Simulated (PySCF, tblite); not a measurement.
# C₃H₇BrCl₂Si: geometry, infrared bands and NMR shifts

Aim: predict the infrared bands and NMR shifts of C₃H₇BrCl₂Si (`CC[C@@H](Cl)[Si@H](Cl)Br`).

Computed with tblite 0.8.0 and PySCF 2.14.0, with density-fitted response routines of our own, on a single molecule in the gas phase. Atoms are numbered from 0 throughout.

## 1. The starting structure

14 atoms, charge 0, multiplicity 1; geometry from: force field or distance geometry start.

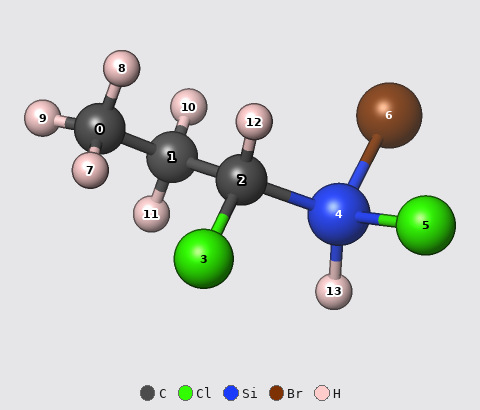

The starting geometry (carbon dark grey, chlorine green, silicon blue, bromine brown, hydrogen pink), atoms numbered; sticks join atoms by distance.

## 2. Relaxing the molecule with GFN2-xTB

What the job is given:

```
{"job": {"kind": "relax", "xc": "GFN2-xTB", "basis": "xTB"}, "charge": 0, "multiplicity": 1}
C     -1.968500     0.154600    -0.480900
C     -0.514400    -0.087800    -0.787500
C      0.222500     0.000800     0.547600
Cl    -0.454600    -1.223000     1.620400
Si     2.033700    -0.218300     0.467500
Cl     2.779300     0.205700     2.387400
Br     2.949900     1.315500    -0.922900
H     -2.285900    -0.399300     0.427700
H     -2.008400     1.236100    -0.164500
H     -2.625100    -0.011300    -1.355500
H     -0.189300     0.655900    -1.514100
H     -0.427200    -1.129100    -1.217800
H      0.001500     1.031000     0.963500
H      2.485900    -1.531100     0.007000
```

The run is started by

```
OMP_NUM_THREADS=1 python probes_run.py task.json out
```

The driver reads the jobs from task.json and runs them one after another.

Log:

```text
step      E/eV     max force
  0    -679.84746    2.735
  1    -680.07523    1.176
  2    -680.15871    0.686
  3    -680.19326    0.520
  4    -680.21456    0.393
  5    -680.23952    0.405
  6    -680.25309    0.433
  7    -680.26346    0.253
  8    -680.27112    0.232
  9    -680.27829    0.197
 10    -680.28398    0.199
 11    -680.28865    0.161
 12    -680.29291    0.177
 13    -680.29673    0.153
 14    -680.30005    0.170
 15    -680.30303    0.161
 16    -680.30576    0.126
 17    -680.30819    0.163
 18    -680.31007    0.134
 19    -680.31137    0.097
 20    -680.31251    0.101
 21    -680.31380    0.109
 22    -680.31514    0.126
 23    -680.31637    0.105
 24    -680.31739    0.087
 25    -680.31832    0.080
 26    -680.31935    0.109
 27    -680.32050    0.120
 28    -680.32153    0.084
 29    -680.32231    0.062
 30    -680.32291    0.067
 31    -680.32339    0.052
 32    -680.32379    0.047
 33    -680.32411    0.042
 34    -680.32436    0.053
 35    -680.32453    0.042
 36    -680.32464    0.031
 37    -680.32473    0.020
 38    -680.32480    0.023
 39    -680.32485    0.020
 40    -680.32489    0.016
 41    -680.32493    0.016
 42    -680.32497    0.024
 43    -680.32502    0.026
 44    -680.32505    0.015
 45    -680.32508    0.013
 46    -680.32511    0.016
 47    -680.32514    0.018
 48    -680.32517    0.016
 49    -680.32519    0.015
 50    -680.32521    0.013
 51    -680.32525    0.019
 52    -680.32530    0.025
 53    -680.32536    0.020
 54    -680.32540    0.016
 55    -680.32543    0.011
 56    -680.32545    0.015
 57    -680.32547    0.013
 58    -680.32548    0.009
```

Along the way: (not every step is listed)

| step | energy from step 0 (eV) | largest force (eV/Å) |
| --- | --- | --- |
| 0 | 0.0000 | 2.7349 |
| 1 | -0.2278 | 1.1756 |
| 2 | -0.3113 | 0.6856 |
| 3 | -0.3458 | 0.5199 |
| 4 | -0.3671 | 0.3929 |
| 5 | -0.3921 | 0.4054 |
| 6 | -0.4056 | 0.4329 |
| 7 | -0.4160 | 0.2533 |
| 8 | -0.4237 | 0.2318 |
| 12 | -0.4455 | 0.1773 |
| 16 | -0.4583 | 0.1264 |
| 20 | -0.4651 | 0.1012 |
| 24 | -0.4699 | 0.0870 |
| 28 | -0.4741 | 0.0837 |
| 32 | -0.4763 | 0.0465 |
| 36 | -0.4772 | 0.0306 |
| 40 | -0.4774 | 0.0161 |
| 44 | -0.4776 | 0.0150 |
| 48 | -0.4777 | 0.0157 |
| 52 | -0.4778 | 0.0246 |
| 53 | -0.4779 | 0.0197 |
| 54 | -0.4779 | 0.0160 |
| 55 | -0.4780 | 0.0112 |
| 56 | -0.4780 | 0.0154 |
| 57 | -0.4780 | 0.0135 |
| 58 | -0.4780 | 0.0089 |

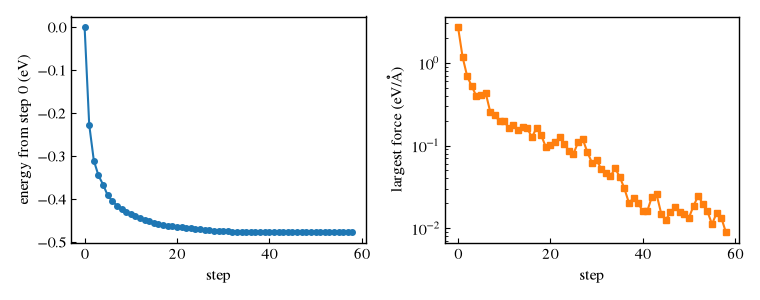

Energy and largest force along the relaxation.

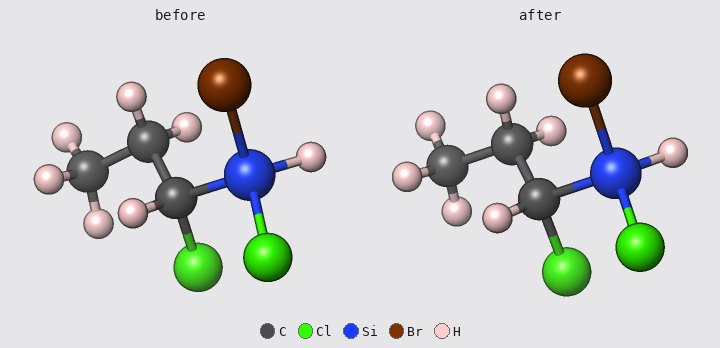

The geometry before (left) and after (right).

Distances of close pairs at the start and the end, largest changes first:

| bond | before (Å) | after (Å) | change (Å) |
| --- | --- | --- | --- |
| Si4–Cl5 | 2.103 | 2.003 | -0.100 |
| C2–Si4 | 1.826 | 1.910 | +0.084 |
| Si4–Br6 | 2.264 | 2.215 | -0.049 |
| C2–Cl3 | 1.763 | 1.808 | +0.046 |
| C0–H8 | 1.128 | 1.088 | -0.039 |
| C2–H12 | 1.133 | 1.094 | -0.039 |
| C1–H11 | 1.130 | 1.092 | -0.038 |
| C0–H7 | 1.110 | 1.087 | -0.023 |

The end geometry stands in the next job.

## 3. Harmonic vibrations with GFN2-xTB

What the job is given:

```
{"job": {"kind": "ir", "xc": "GFN2-xTB", "basis": "xTB"}, "charge": 0, "multiplicity": 1}
C     -2.017795     0.212860    -0.546052
C     -0.532417    -0.095538    -0.691709
C      0.220601     0.034281     0.624453
Cl    -0.348298    -1.230957     1.784364
Si     2.112865    -0.199578     0.503841
Cl     2.980841     0.166440     2.271038
Br     2.816645     1.263838    -1.003028
H     -2.479681    -0.461586     0.170950
H     -2.164039     1.235332    -0.203818
H     -2.519531     0.094130    -1.502789
H     -0.090910     0.600508    -1.409933
H     -0.403528    -1.106559    -1.083565
H     -0.036371     0.987726     1.095023
H      2.460940    -1.501371    -0.030942
```

Log:

```text
mode    cm-1     km/mol
  1      28.1      2.39
  2      72.0      4.65
  3      87.2      1.36
  4     115.2      5.57
  5     153.2     15.08
  6     173.1      5.61
  7     191.9      3.77
  8     232.7      3.17
  9     315.8      2.40
 10     375.5     12.40
 11     427.7     21.92
 12     543.7     43.93
 13     621.0    120.69
 14     639.4    148.53
 15     668.1    299.03
 16     770.9     41.35
 17     835.4      9.66
 18     956.4      4.60
 19    1059.3      4.02
 20    1083.8     25.52
 21    1113.5     11.78
 22    1162.8      5.94
 23    1225.4      6.58
 24    1272.1      5.92
 25    1346.5      1.85
 26    1415.6      8.76
 27    1472.0      1.10
 28    1497.6      4.29
 29    1498.9      5.53
 30    2357.8    135.64
 31    2917.8     13.17
 32    2964.7     28.42
 33    2984.3     13.40
 34    3033.1     24.77
 35    3042.5     28.95
 36    3047.9     19.79
```

The strongest bands and the atoms that carry them (share of the mass-weighted mode):

| cm⁻¹ | km/mol | atoms |
| --- | --- | --- |
| 544 | 43.9 | Si4 56 %, Cl5 35 % |
| 621 | 120.7 | H13 32 %, C2 28 %, Cl3 13 %, Si4 13 % |
| 639 | 148.5 | H13 61 %, C2 20 % |
| 668 | 299.0 | H13 87 % |
| 771 | 41.4 | C2 52 %, Si4 15 %, H12 12 % |
| 2358 | 135.6 | H13 97 % |
| 2965 | 28.4 | H10 85 % |
| 3042 | 28.9 | H7 74 %, H9 17 % |

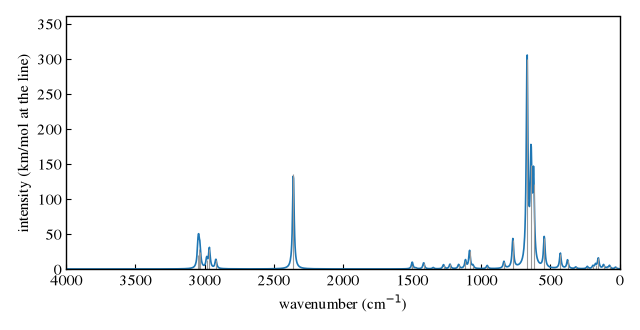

The infrared spectrum from these modes, unscaled. Lines are broadened to a width of 14 cm⁻¹ (Lorentzian).

## 4. Shielding tensors: PBE0/pcSseg-1

The job, as its differences from that of step 3:

```diff
@@ -1,2 +1,2 @@
-{"job": {"kind": "ir", "xc": "GFN2-xTB", "basis": "xTB"}, "charge": 0, "multiplicity": 1}
+{"job": {"kind": "nmr", "xc": "PBE0", "basis": "pcSseg-1"}, "charge": 0, "multiplicity": 1}
 C     -2.017795     0.212860    -0.546052
```

Level: GIAO PBE0/pcSseg-1 NMR shielding, non-relativistic, gas phase.

Log:

```text
coarse grid: 59224 points
cycle   1  E = -3901.4316766943  dE = -5.546e-01  |g| = 7.793e-01  |ddm| = 3.499e+00
cycle   2  E = -3901.4205524645  dE =  1.112e-02  |g| = 5.655e-01  |ddm| = 9.772e-01
cycle   3  E = -3901.4764665469  dE = -5.591e-02  |g| = 1.824e-01  |ddm| = 7.182e-01
cycle   4  E = -3901.4846974655  dE = -8.231e-03  |g| = 4.520e-02  |ddm| = 2.146e-01
cycle   5  E = -3901.4850590992  dE = -3.616e-04  |g| = 1.143e-02  |ddm| = 4.828e-02
cycle   6  E = -3901.4850927179  dE = -3.362e-05  |g| = 2.047e-03  |ddm| = 1.266e-02
cycle   7  E = -3901.4850934907  dE = -7.728e-07  |g| = 6.705e-04  |ddm| = 2.831e-03
final grid: 119720 points
cycle   8  E = -3901.4850706114  dE = -3.533e-08  |g| = 8.577e-04  |ddm| = 2.682e-03
cycle   9  E = -3901.4850705573  dE =  5.411e-08  |g| = 1.060e-03  |ddm| = 2.263e-03
cycle  10  E = -3901.4850707609  dE = -2.036e-07  |g| = 5.142e-05  |ddm| = 1.147e-03
cycle  11  E = -3901.4850707615  dE = -6.576e-10  |g| = 1.856e-05  |ddm| = 7.950e-05
converged SCF energy = -3901.4850707615

GIAO shielding tensors (ppm)
atom      isotropic    diamagn.    paramagn.     s11        s22        s33       span
  0 C      172.456     245.813     -73.358    154.970    173.563    188.835     33.864
  1 C      157.167     248.145     -90.977    147.019    154.410    170.074     23.055
  2 C      124.863     253.440    -128.578     95.395    132.631    146.562     51.167
  3 Cl     858.327    1147.756    -289.430    662.817    847.074   1065.089    402.272
  4 Si     336.541     875.430    -538.889    295.762    332.359    381.501     85.740
  5 Cl     911.041    1146.658    -235.617    836.241    904.268    992.614    156.373
  6 Br    2526.144    3125.176    -599.032   2280.431   2495.849   2802.153    521.722
  7 H       29.854      29.257       0.596     23.952     30.787     34.822     10.870
  8 H       30.975      29.532       1.443     26.467     28.803     37.657     11.190
  9 H       30.470      28.234       2.236     25.370     27.386     38.653     13.283
 10 H       29.496      31.771      -2.275     21.508     31.487     35.492     13.984
 11 H       30.331      31.419      -1.088     25.987     30.046     34.960      8.973
 12 H       28.444      31.996      -3.551     26.359     27.094     31.880      5.521
 13 H       26.041      27.020      -0.980     22.655     24.120     31.347      8.692
```

Wall time 47 s (1 thread of Arm Neoverse V1, shared host); peak memory 0.84 GiB.

Shifts follow as δ = σ(reference) − σ, with reference shieldings (ppm) from runs at the same level and on the same kind of geometry: 1H TMS 31.72, 13C TMS 186.9, 29Si TMS 349.2, 35Cl HCl 950, 79Br HBr 2622. The references are single molecules in the gas phase. Atoms listed in one row are averaged.

| atoms | environment | σ (ppm) | δ (ppm) | δ scaled to CDCl3 |
| --- | --- | --- | --- | --- |
| C2 | sp3 CH bonded to Cl and Si | 124.9 | 62.1 | 58.7 |
| C1 | sp3 CH2 | 157.2 | 29.8 | 27.1 |
| C0 | methyl carbon | 172.5 | 14.5 | 12.2 |
| H13 | hydrogen on a silicon bonded to C, Br, Cl | 26.04 | 5.68 | – |
| H12 | hydrogen on an sp3 CH bonded to Cl and Si | 28.44 | 3.27 | 3.19 |
| H10 | hydrogen on an sp3 CH2 | 29.50 | 2.22 | 2.20 |
| H11 | hydrogen on an sp3 CH2 | 30.33 | 1.39 | 1.41 |
| H7, H8, H9 | hydrogen on a methyl carbon | 30.43 | 1.28 | 1.32 |
| Cl3 | chlorine bonded to C | 858 | 91 | – |
| Cl5 | chlorine bonded to Si | 911 | 39 | – |
| Si4 | silicon bonded to C, Br, Cl, H | 336.5 | 12.6 | – |
| Br6 | bromine bonded to Si | 2526 | 96 | – |

The scaled column applies a straight-line fit of computed shieldings to shifts measured in CDCl3, with any fitted terms for Cl, Br or S neighbours (root-mean-square error 0.16 ppm for H, 1.9 ppm for C).

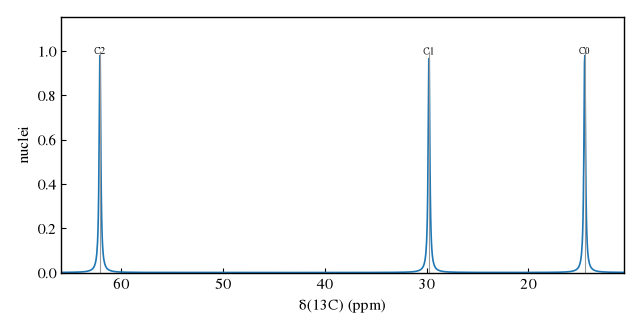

13C lines at the computed shifts, without couplings. Lines are broadened to a width of 0.19 ppm (Lorentzian).

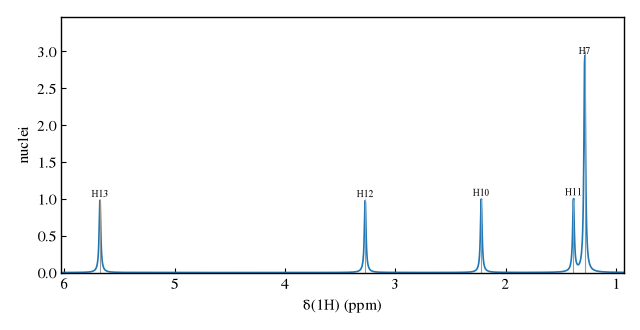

1H lines at the computed shifts, without couplings. Lines are broadened to a width of 0.02 ppm (Lorentzian).

Charges from the same density, by scheme (e):

| atoms | Mulliken | IAO | Hirshfeld | ESP fit |
| --- | --- | --- | --- | --- |
| C0 | -0.25 | -0.42 | -0.12 | -0.33 |
| C1 | -0.24 | -0.25 | -0.08 | 0.21 |
| C2 | -0.53 | -0.37 | -0.08 | -0.32 |
| Cl3 | -0.12 | -0.11 | -0.05 | -0.09 |
| Si4 | 0.93 | 0.88 | 0.33 | 0.02 |
| Cl5 | -0.26 | -0.27 | -0.09 | -0.04 |
| Br6 | -0.35 | -0.26 | -0.09 | -0.07 |

Hirshfeld charges:

C0 -0.12; C1 -0.08; C2 -0.08; Cl3 -0.05; Si4 0.33; Cl5 -0.09; Br6 -0.09; H7 0.03; H8 0.04; H9 0.05; H10 0.03; H11 0.04; H12 0.04; H13 -0.06

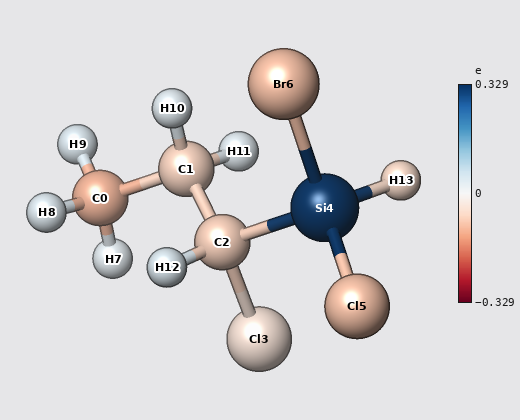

Hirshfeld charges, as colours on the atoms.

Mayer bond orders: C0–C1 1.06, C1–C2 0.99, C2–Cl3 0.97, C2–Si4 0.83, Si4–Cl5 1.05, Si4–Br6 0.94.

Orbitals, density, ELF and potential are computed afterwards from the orbital file.

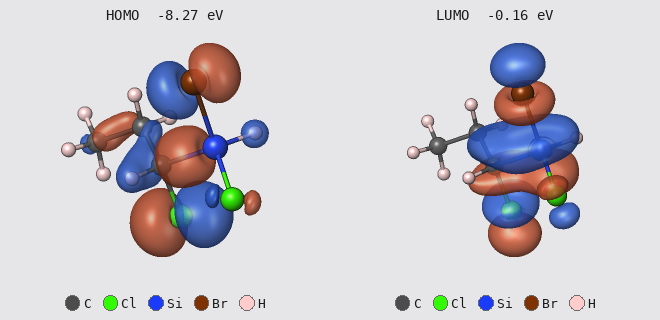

PBE0/pcSseg-1 orbitals near the gap, drawn at the value that encloses 70 % of each; the two colours are the two signs.

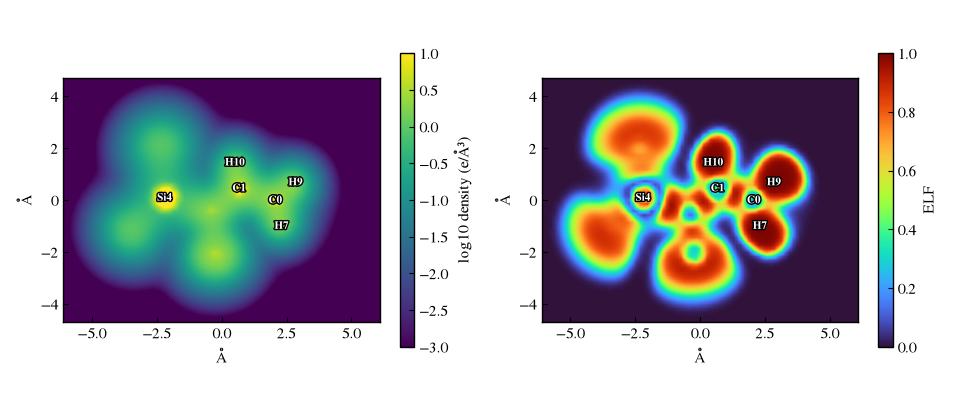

Density (left) and ELF (right) in a plane through or near 6 of the atoms.

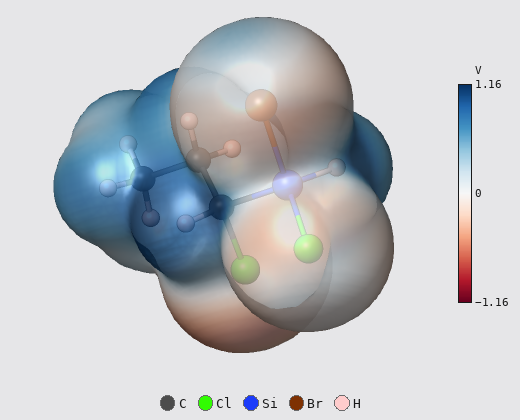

The potential that a unit positive charge feels on the 0.002 e/bohr³ surface, from -0.56 V near Cl3 to 1.16 V near H12.

## 5. Summary of results

| quantity | value |
| --- | --- |
| strongest single infrared mode (GFN2-xTB) | 668 cm⁻¹, 299 km/mol |
| zero-point energy (GFN2-xTB) | 59.6 kcal/mol |
| 13C shifts against TMS (PBE0/pcSseg-1) | 62.1, 29.8, 14.5 ppm |
| 1H shifts against TMS (PBE0/pcSseg-1, means over atoms taken as alike) | 5.68, 3.27, 2.22, 1.39, 1.28 ppm |
| 35Cl shifts against HCl (PBE0/pcSseg-1) | 91, 39 ppm |
| 29Si shifts against TMS (PBE0/pcSseg-1) | 12.6 ppm |
| 79Br shifts against HBr (PBE0/pcSseg-1) | 96 ppm |
| surface potential, least and greatest | -0.56 V and 1.16 V |

What this shows: Over 58 steps the energy fell by 0.478 eV; of the close pairs, Si4–Cl5 changed most, 2.103 to 2.003 Å. No mode is imaginary among the 36: a minimum at this level. The strongest single mode, at 668 cm⁻¹, moves mainly H13. GFN2-xTB is a fitted tight-binding method: band positions and strengths are rough. Its intensities can rank the bands wrongly. C2 (sp3 CH bonded to Cl and Si) lies farthest downfield among carbon, at 62.1 ppm; pulled downfield by the heteroatom. At PBE0/pcSseg-1: The widest tensor belongs to Br6: span 522 ppm, with a paramagnetic part of -599 ppm. Spin-orbit coupling is left out, which matters for shieldings and couplings at and beside the heavy atoms.
